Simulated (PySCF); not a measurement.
**Geometry relaxation of C2H7BO**

C2H7BO, computed with PBE0-D3(BJ)/def2-SVPD geometry optimisation, gas phase (PySCF 2.14.0).

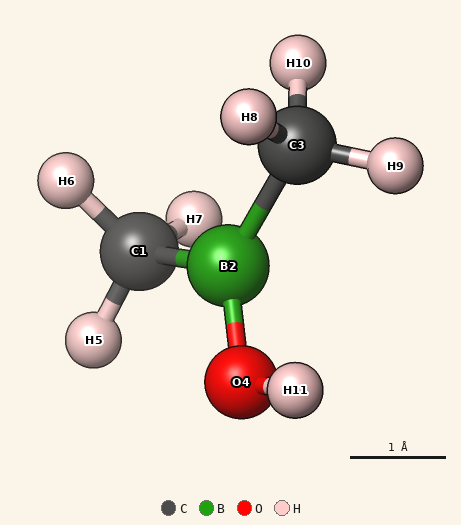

**Figure 1.** The structure as given in the input (ball-and-stick view, seen at a tilt; atoms are numbered from 1 in the order of the input).

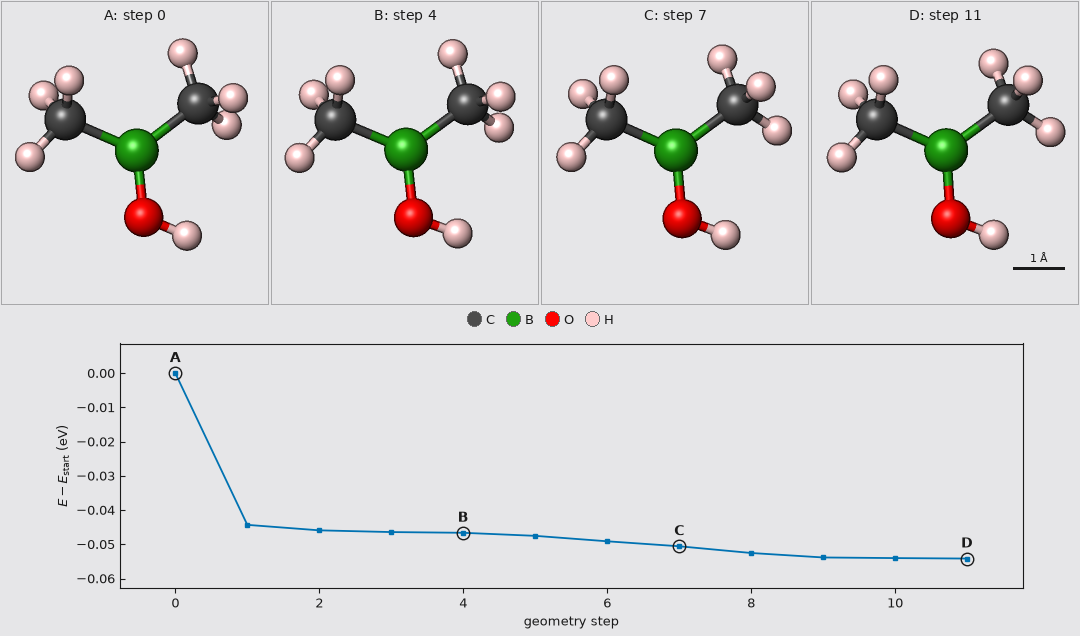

**Figure 2.** Frames of the relaxation (ball-and-stick view, seen at a tilt) above the curves, on which the letters mark them (steps are counted from 0).

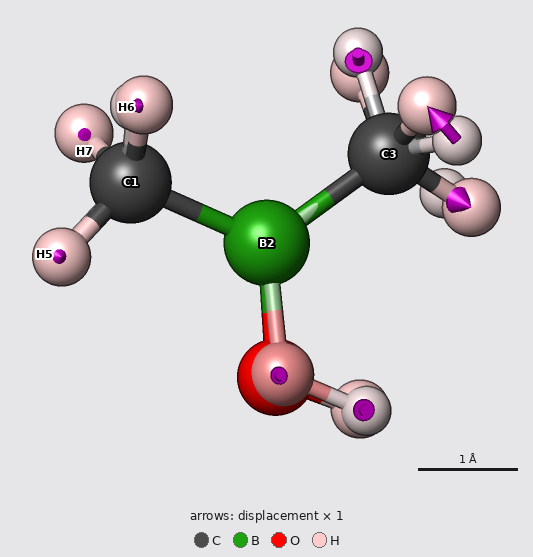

**Figure 3.** Start (faint) and end (solid) with the displacements as pink arrows, at true length (ball-and-stick view, seen at a tilt). The two geometries are laid on each other by the best rigid fit. After 11 geometry steps the energy has fallen by 0.054 eV. The largest force component goes from 1.4 to 0.0083 eV/Å. The atom that moves furthest after the best rigid fit is H9 (0.48 Å). By element the largest moves are H 0.48 Å, O 0.18 Å, C 0.08 Å, B 0.03 Å. Among the contacts that change: B2–O4 1.340 → 1.365 Å, B2–C3 1.597 → 1.579 Å, C1–B2 1.588 → 1.573 Å, C1–H5 1.086 → 1.098 Å. Among the angles that change: B2–O4–H11 117.1° → 113.5°, B2–C3–H9 112.1° → 114.7°. (Atoms are counted from 1 in the order of the input.)

The input and output of the run follow.

## The input
```
{"job": {"xc": "PBE0", "basis": "def2-SVPD", "d3": "d3bj", "grid": 2, "kind": "geom"}, "charge": 0, "multiplicity": 1}
C      1.490845     0.039569     0.225046
B     -0.034478     0.396795    -0.035251
C     -1.141287    -0.749792    -0.139264
O     -0.355492     1.692624    -0.147873
H      2.107902     0.924648     0.347803
H      1.603477    -0.576826     1.114340
H      1.897805    -0.537282    -0.603271
H     -1.728036    -0.784889     0.778484
H     -1.844789    -0.567217    -0.950787
H     -0.718870    -1.739626    -0.283607
H     -1.277079     1.901996    -0.305620
```

The first line tells a small driver script what to run in PySCF; the rest is the geometry in Å.

Launched with:
```bash
OMP_NUM_THREADS=1 python <driver script> task.json out
```

## What the program printed
```
step   0  E = -180.23697123  max force = 0.027440
step   1  E = -180.23860011  max force = 0.005916
step   2  E = -180.23865900  max force = 0.002285
step   3  E = -180.23867762  max force = 0.000577
step   4  E = -180.23868537  max force = 0.000707
step   5  E = -180.23871807  max force = 0.001081
step   6  E = -180.23877660  max force = 0.001927
step   7  E = -180.23883007  max force = 0.002194
step   8  E = -180.23890230  max force = 0.001252
step   9  E = -180.23895032  max force = 0.000637
step  10  E = -180.23895695  max force = 0.000498
step  11  E = -180.23896205  max force = 0.000162
optimisation converged
```

## Trajectory as extended XYZ (Å, eV, eV/Å), 12 frames, from step=0 to step=11
```
11
Properties=species:S:1:pos:R:3:forces:R:3 step=0 energy=-4904.49780
C     1.4909    0.0396    0.2251   -0.6555   0.4552  -0.0962
B    -0.0345    0.3968   -0.0352    0.3250  -1.4110   0.1305
C    -1.1413   -0.7498   -0.1393    0.4543   0.6038  -0.0590
O    -0.3555    1.6926   -0.1479   -0.0280   1.0059  -0.0428
H     2.1079    0.9246    0.3478    0.2499   0.3844   0.0484
H     1.6035   -0.5768    1.1143   -0.0044  -0.3291   0.3616
H     1.8978   -0.5373   -0.6033    0.1102  -0.3084  -0.3569
H    -1.7280   -0.7849    0.7785   -0.2292   0.0118   0.4019
H    -1.8448   -0.5672   -0.9508   -0.3109   0.0940  -0.3161
H    -0.7189   -1.7396   -0.2836    0.2191  -0.3850  -0.0453
H    -1.2771    1.9020   -0.3056   -0.1304  -0.1215  -0.0259
11
Properties=species:S:1:pos:R:3:forces:R:3 step=1 energy=-4904.54212
C     1.4861    0.0302    0.2898    0.1323  -0.0630   0.0010
B    -0.0095    0.3589   -0.0458   -0.0795   0.3042  -0.0042
C    -1.1258   -0.7436   -0.2023   -0.0726  -0.1511  -0.0055
O    -0.3391    1.6833   -0.1815    0.0469  -0.2059   0.0160
H     2.1078    0.9245    0.4306   -0.0282   0.0097  -0.0006
H     1.5648   -0.5987    1.1930   -0.0344   0.0109  -0.0366
H     1.9271   -0.5712   -0.5248   -0.0256   0.0125   0.0337
H    -1.7208   -0.7923    0.7277    0.0422   0.0064  -0.0166
H    -1.8402   -0.5282   -1.0145    0.0302   0.0238   0.0191
H    -0.7178   -1.7514   -0.3675   -0.0135   0.0221   0.0045
H    -1.2665    1.8210   -0.3919    0.0023   0.0304  -0.0108
11
Properties=species:S:1:pos:R:3:forces:R:3 step=2 energy=-4904.54373
C     1.4833    0.0288    0.2890    0.0516   0.0221   0.0013
B    -0.0124    0.3671   -0.0463   -0.0230   0.0668  -0.0040
C    -1.1221   -0.7471   -0.2009   -0.0320  -0.0135  -0.0102
O    -0.3394    1.6887   -0.1822    0.0167  -0.1175  -0.0013
H     2.1069    0.9209    0.4335   -0.0015   0.0012   0.0045
H     1.5521   -0.6027    1.1898   -0.0169  -0.0011  -0.0009
H     1.9207   -0.5739   -0.5249   -0.0107   0.0039   0.0034
H    -1.7096   -0.8003    0.7323    0.0096   0.0023   0.0055
H    -1.8397   -0.5311   -1.0089   -0.0050   0.0097   0.0050
H    -0.7090   -1.7515   -0.3700    0.0076   0.0132  -0.0037
H    -1.2644    1.8337   -0.3986    0.0037   0.0127   0.0004
11
Properties=species:S:1:pos:R:3:forces:R:3 step=3 energy=-4904.54423
C     1.4861    0.0307    0.2896   -0.0250   0.0052   0.0050
B    -0.0120    0.3640   -0.0470    0.0074  -0.0297  -0.0053
C    -1.1252   -0.7488   -0.2014    0.0249   0.0240   0.0010
O    -0.3372    1.6825   -0.1841   -0.0149   0.0255  -0.0170
H     2.1062    0.9248    0.4364   -0.0038  -0.0032   0.0021
H     1.5502   -0.6009    1.1902    0.0053  -0.0083   0.0137
H     1.9248   -0.5716   -0.5228    0.0071  -0.0045  -0.0094
H    -1.7051   -0.8040    0.7360   -0.0010  -0.0049   0.0126
H    -1.8467   -0.5253   -1.0035   -0.0088   0.0030   0.0017
H    -0.7140   -1.7520   -0.3776    0.0046  -0.0069  -0.0089
H    -1.2607    1.8331   -0.4030    0.0041  -0.0002   0.0045
11
Properties=species:S:1:pos:R:3:forces:R:3 step=4 energy=-4904.54444
C     1.4850    0.0301    0.2902   -0.0210   0.0018   0.0083
B    -0.0121    0.3648   -0.0489    0.0103  -0.0360   0.0023
C    -1.1241   -0.7484   -0.2014    0.0077   0.0165  -0.0020
O    -0.3374    1.6829   -0.1874   -0.0051   0.0364  -0.0140
H     2.1051    0.9238    0.4385    0.0026  -0.0012   0.0019
H     1.5466   -0.6017    1.1913    0.0045  -0.0017   0.0029
H     1.9248   -0.5726   -0.5217    0.0053  -0.0001  -0.0035
H    -1.6986   -0.8071    0.7393    0.0029  -0.0070   0.0052
H    -1.8503   -0.5232   -0.9989   -0.0081  -0.0010   0.0050
H    -0.7118   -1.7504   -0.3829    0.0001  -0.0035  -0.0072
H    -1.2609    1.8344   -0.4053    0.0009  -0.0043   0.0011
11
Properties=species:S:1:pos:R:3:forces:R:3 step=5 energy=-4904.54533
C     1.4809    0.0285    0.2948   -0.0062  -0.0146   0.0219
B    -0.0120    0.3671   -0.0575    0.0075  -0.0388   0.0214
C    -1.1216   -0.7469   -0.2019   -0.0387  -0.0028  -0.0097
O    -0.3356    1.6841   -0.2054    0.0311   0.0556  -0.0035
H     2.1005    0.9208    0.4510    0.0166   0.0051  -0.0016
H     1.5306   -0.6037    1.1977    0.0041   0.0164  -0.0299
H     1.9283   -0.5752   -0.5130   -0.0023   0.0135   0.0142
H    -1.6624   -0.8295    0.7578    0.0143  -0.0137  -0.0155
H    -1.8763   -0.5093   -0.9692   -0.0019  -0.0111   0.0140
H    -0.7079   -1.7420   -0.4180   -0.0121   0.0069  -0.0009
H    -1.2581    1.8387   -0.4234   -0.0125  -0.0165  -0.0105
11
Properties=species:S:1:pos:R:3:forces:R:3 step=6 energy=-4904.54693
C     1.4721    0.0262    0.3079    0.0121  -0.0418   0.0460
B    -0.0117    0.3709   -0.0749   -0.0037  -0.0345   0.0456
C    -1.1196   -0.7430   -0.2027   -0.0991  -0.0267  -0.0034
O    -0.3278    1.6861   -0.2481    0.0831   0.0762   0.0067
H     2.0893    0.9164    0.4815    0.0334   0.0148  -0.0084
H     1.4971   -0.6066    1.2131    0.0084   0.0396  -0.0732
H     1.9378   -0.5780   -0.4899   -0.0132   0.0311   0.0334
H    -1.5712   -0.8908    0.7957    0.0240  -0.0217  -0.0488
H    -1.9414   -0.4755   -0.8869    0.0121  -0.0239   0.0175
H    -0.7113   -1.7177   -0.5085   -0.0247   0.0186   0.0090
H    -1.2471    1.8447   -0.4745   -0.0324  -0.0316  -0.0244
11
Properties=species:S:1:pos:R:3:forces:R:3 step=7 energy=-4904.54838
C     1.4637    0.0252    0.3238    0.0216  -0.0533   0.0563
B    -0.0118    0.3733   -0.0878   -0.0160  -0.0097   0.0465
C    -1.1216   -0.7385   -0.2019   -0.1128  -0.0417   0.0293
O    -0.3163    1.6870   -0.2913    0.0997   0.0618   0.0070
H     2.0776    0.9150    0.5111    0.0352   0.0185  -0.0130
H     1.4702   -0.6078    1.2294    0.0125   0.0453  -0.0849
H     1.9470   -0.5776   -0.4647   -0.0181   0.0353   0.0339
H    -1.4759   -0.9623    0.8218    0.0139  -0.0221  -0.0669
H    -2.0051   -0.4427   -0.7904    0.0241  -0.0233   0.0061
H    -0.7300   -1.6852   -0.6042   -0.0229   0.0218   0.0113
H    -1.2314    1.8462   -0.5329   -0.0371  -0.0326  -0.0255
11
Properties=species:S:1:pos:R:3:forces:R:3 step=8 energy=-4904.55035
C     1.4611    0.0262    0.3348    0.0186  -0.0319   0.0441
B    -0.0127    0.3728   -0.0866   -0.0131   0.0197   0.0154
C    -1.1278   -0.7359   -0.1985   -0.0644  -0.0344   0.0471
O    -0.3062    1.6863   -0.3125    0.0600   0.0077   0.0018
H     2.0732    0.9178    0.5219    0.0176   0.0123  -0.0108
H     1.4689   -0.6060    1.2393    0.0083   0.0244  -0.0496
H     1.9501   -0.5736   -0.4516   -0.0157   0.0209   0.0138
H    -1.4365   -1.0079    0.8274    0.0000  -0.0142  -0.0470
H    -2.0358   -0.4245   -0.7386    0.0169  -0.0072  -0.0044
H    -0.7495   -1.6637   -0.6543   -0.0074   0.0168   0.0029
H    -1.2186    1.8412   -0.5685   -0.0208  -0.0142  -0.0134
11
Properties=species:S:1:pos:R:3:forces:R:3 step=9 energy=-4904.55165
C     1.4619    0.0283    0.3438    0.0004   0.0099   0.0143
B    -0.0141    0.3708   -0.0765    0.0026   0.0189  -0.0168
C    -1.1359   -0.7351   -0.1924    0.0109   0.0033   0.0297
O    -0.2968    1.6837   -0.3224   -0.0136  -0.0328  -0.0095
H     2.0731    0.9233    0.5212   -0.0067  -0.0020  -0.0019
H     1.4830   -0.6027    1.2461    0.0017  -0.0094   0.0101
H     1.9472   -0.5678   -0.4464   -0.0031  -0.0042  -0.0144
H    -1.4333   -1.0398    0.8257   -0.0065  -0.0034   0.0011
H    -2.0484   -0.4119   -0.7164   -0.0032   0.0086  -0.0072
H    -0.7634   -1.6495   -0.6783    0.0107   0.0017  -0.0098
H    -1.2070    1.8334   -0.5916    0.0068   0.0092   0.0046
11
Properties=species:S:1:pos:R:3:forces:R:3 step=10 energy=-4904.55183
C     1.4600    0.0285    0.3489   -0.0045   0.0098   0.0057
B    -0.0146    0.3712   -0.0769    0.0032   0.0066  -0.0077
C    -1.1372   -0.7341   -0.1895    0.0122   0.0051   0.0256
O    -0.2932    1.6824   -0.3342   -0.0139  -0.0163  -0.0113
H     2.0705    0.9239    0.5267   -0.0048  -0.0028  -0.0005
H     1.4801   -0.6030    1.2508    0.0011  -0.0079   0.0093
H     1.9464   -0.5666   -0.4416    0.0011  -0.0043  -0.0117
H    -1.4142   -1.0609    0.8273   -0.0070  -0.0026   0.0024
H    -2.0599   -0.4045   -0.6912   -0.0011   0.0059  -0.0069
H    -0.7696   -1.6372   -0.7002    0.0076  -0.0001  -0.0101
H    -1.2021    1.8329   -0.6071    0.0060   0.0067   0.0050
11
Properties=species:S:1:pos:R:3:forces:R:3 step=11 energy=-4904.55197
C     1.4585    0.0289    0.3533   -0.0034   0.0037  -0.0050
B    -0.0152    0.3717   -0.0757    0.0015  -0.0017   0.0010
C    -1.1379   -0.7335   -0.1852    0.0034   0.0025   0.0083
O    -0.2906    1.6806   -0.3454   -0.0040  -0.0002  -0.0049
H     2.0687    0.9245    0.5305   -0.0009  -0.0015   0.0020
H     1.4796   -0.6038    1.2545   -0.0007  -0.0028   0.0024
H     1.9439   -0.5649   -0.4392    0.0023  -0.0002  -0.0013
H    -1.4029   -1.0786    0.8285   -0.0015  -0.0005   0.0009
H    -2.0664   -0.3985   -0.6730    0.0006   0.0007  -0.0024
H    -0.7724   -1.6261   -0.7161    0.0012  -0.0006  -0.0029
H    -1.1988    1.8324   -0.6194    0.0016   0.0007   0.0018
```

## Key numbers

```csv
quantity,value
outcome,converged
total energy,−180.238962 hartree
dipole moment,1.42 D
point group,C1
hardware,"1 CPU thread, shared host"
wall time,2.4 min
peak memory,0.58 GiB
```

Hardware used: one thread of Arm Neoverse N1. The machine was shared with other jobs.
